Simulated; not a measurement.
System: CCl5CoNO (charge −3).

```json
{"atom": "Co", "x (Å)": "-0.0069", "y (Å)": "0.0106", "z (Å)": "-0.7862"}
{"atom": "N", "x (Å)": "0.0069", "y (Å)": "-0.0175", "z (Å)": "1.1240"}
{"atom": "C", "x (Å)": "0.0194", "y (Å)": "-0.0319", "z (Å)": "2.3141"}
{"atom": "O", "x (Å)": "0.0315", "y (Å)": "-0.0476", "z (Å)": "3.5558"}
{"atom": "Cl", "x (Å)": "-0.0233", "y (Å)": "0.0458", "z (Å)": "-3.1493"}
{"atom": "Cl", "x (Å)": "2.3679", "y (Å)": "0.0174", "z (Å)": "-0.7810"}
{"atom": "Cl", "x (Å)": "-2.3816", "y (Å)": "0.0028", "z (Å)": "-0.7482"}
{"atom": "Cl", "x (Å)": "-0.0140", "y (Å)": "2.3847", "z (Å)": "-0.7291"}
{"atom": "Cl", "x (Å)": "0.0002", "y (Å)": "-2.3644", "z (Å)": "-0.8001"}
```

Geometry: PBE-D4/def2-SVP; the highest occupied orbital lies above zero, a sign that basis and functional describe the outermost electron poorly.

Theory: RKS PBE0-D4/def2-TZVPD.

> What will maps of the electron density and electron localisation function show?

C–N (1.19 Å): the density is about 3.2 e/Å³ at the midpoint; the ELF peaks at about 0.85 between the atoms; a multiple bond.
C–O (1.24 Å): ρ is about 3.1 e/Å³ halfway; the ELF peaks at about 0.85 between the atoms (a short, strongly polar bond).
Co–N (1.91 Å): ρ at the midpoint is about 0.67 e/Å³; the ELF peaks at about 0.90 in the valence shell of N, 0.6 Å from its nucleus, and is about 0.25 at the midpoint.
Co–Cl (2.36 Å): ρ is about 0.45 e/Å³ halfway, with its minimum of 0.37 e/Å³ about 1.0 Å from Co; the ELF peaks at about 0.90 in the valence shell of Cl, 0.8 Å from its nucleus, and is about 0.60 at the midpoint.

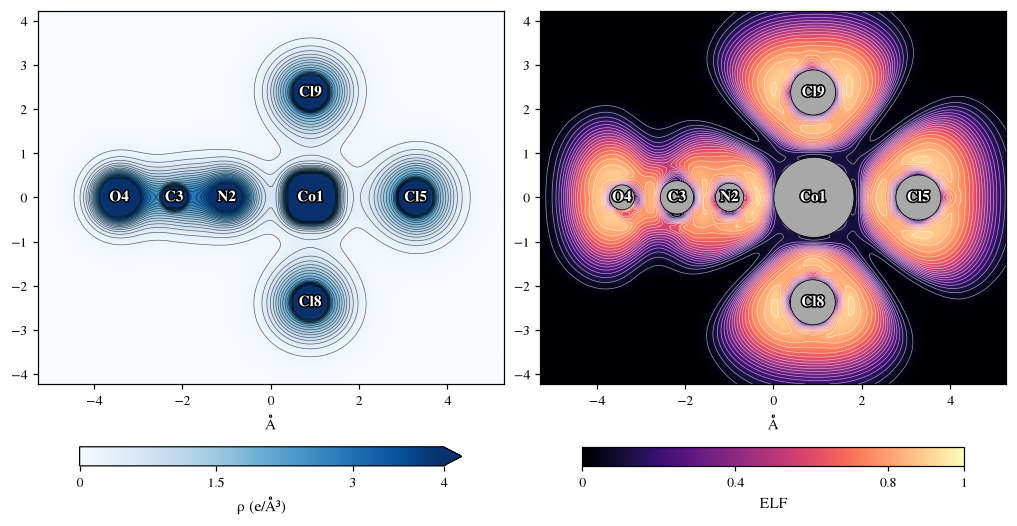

Computed electron density and electron localisation function on the plane of atoms Cl5, Co1 and Cl9, in this order. Grey discs cover the atomic cores in the ELF map. 

Run time: the PBE0-D4/def2-TZVPD single point behind this (9 atoms in its input) took 51 s of wall time on 6 threads of Intel Xeon at 2.5 GHz. Launch command: `dft run in.yaml --threads 6 --pin off --events-out ev --progress --plain --max-ram 7833MiB`. The host was shared, so the time is rough. The program was a development build.
